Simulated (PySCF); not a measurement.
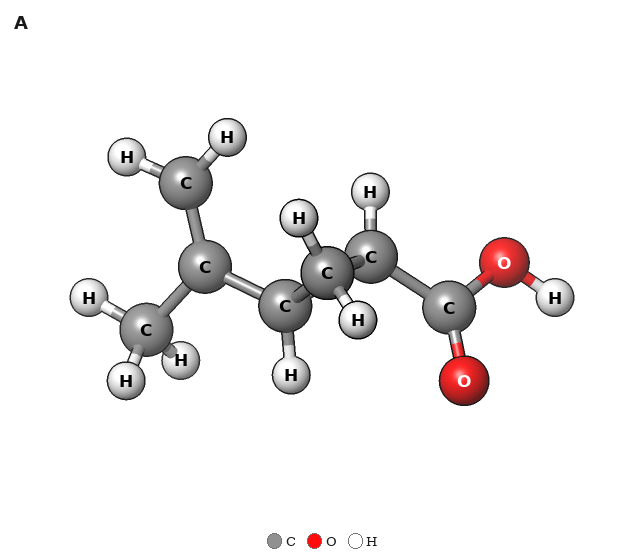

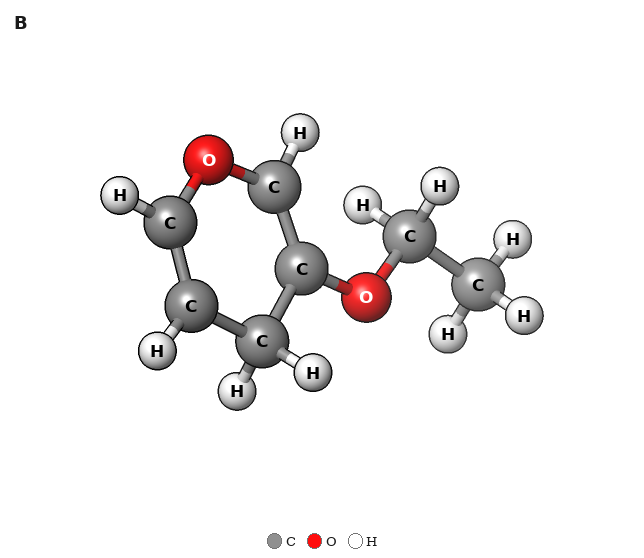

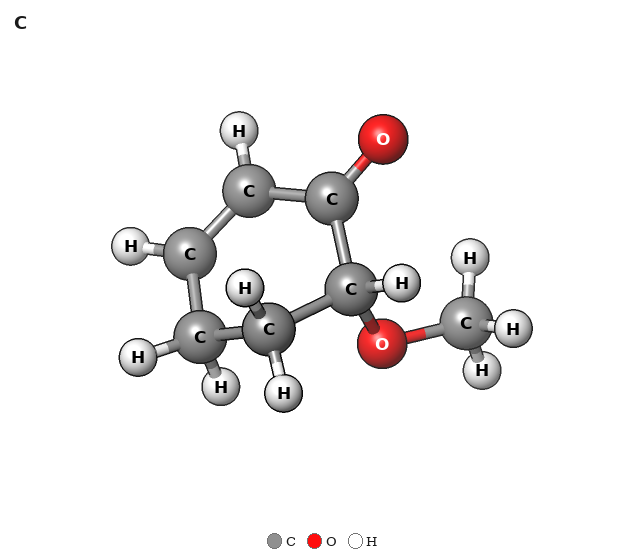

3 stationary structures of one formula. Geometries: GFN2-xTB. Electronic energies: PBE0/pcSseg-1 (PySCF 2.14.0), without zero-point energy. No frequency run is at hand to confirm each as a minimum. Each is one conformer, not always the lowest.

> Which structure is the most stable?

A is lowest; C lies 0.284 eV above it, B lies 0.976 eV above it. A is `C=C(C)[C@@H]1C[C@H]1C(=O)O`, B is `CCOC1=COC=CC1`, C is `CO[C@@H]1CCC=CC1=O`.

Timing: 3 timed runs behind this (PBE0/pcSseg-1 NMR shielding; inputs of 19 atoms) needed 33 to 47 s of wall time each, on one thread of Arm Neoverse V1 or Arm Neoverse V2. The hosts were shared with other jobs, which can slow a run.
